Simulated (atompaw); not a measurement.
Input of atompaw 4.2.0.5:

```
Pb 82
GGA-PBE scalarrelativistic loggrid 2001 logderivrange -4 5 226
6 6 5 4 0 0
6 1 2
0 0 0
c
c
c
c
c
v
c
c
c
c
v
c
c
v
c
2
2.20 1.95 1.95 1.65
y
0.1
n
y
-0.17
n
y
0.35
n
custom rrkj gramschmidtortho sinc
3 -0.5 troulliermartins
2.20
2.20
2.20
2.20
2.20
1.75
```

Command:
```bash
atompaw < Pb.input > Pb.log
```

Functional and relativity: PBE, scalar-relativistic.

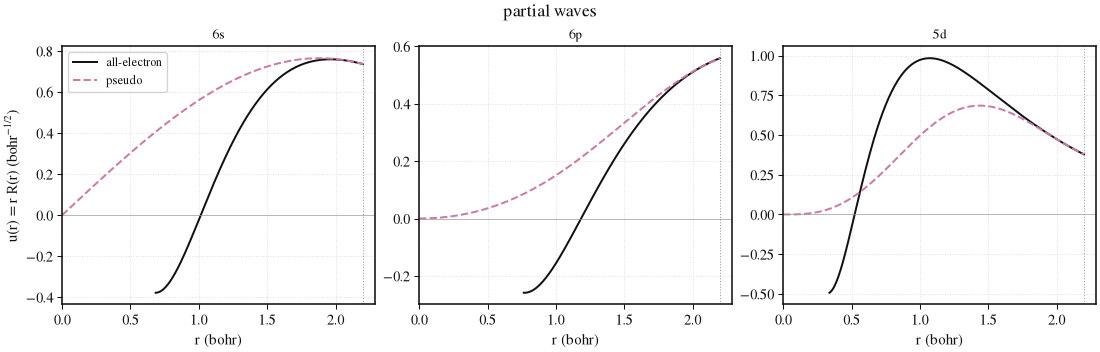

All-electron valence functions (solid) with their pseudo partners (dashed). Dotted lines mark the matching radii. The all-electron curves start outside the innermost oscillations, which aren't drawn.

Pseudo-waves: 6s has no node; 6p has no node; 5d has no node.

* Cutoffs needed: 25 Ry and 40 Ry (the cutoffs, on a coarse ladder, from which the occupation-weighted sum of valence levels, in a spherical-Bessel basis at the reference potential, stays within 10 and 1 mRy of its value at 400 Ry)
* Ghost test: ghost states below the valence levels: s at -52.6 eV, p at -28.7 eV (spherical-Bessel basis up to 400 Ry, 20 bohr box)
* Lowest eigenvalue of the overlap operator: 0.29 (s channel)
* Overlap eigenvalues printed by atompaw (projector basis): 0.0573, 0.879, 0.913, 2.23, 11.8, 16.7
* Share of each valence orbital outside the PAW sphere: 6s 50 %, 6p 82 %, 5d 6 %

Run time: the atompaw run behind this took 17 s of wall time on one thread (processor not recorded).
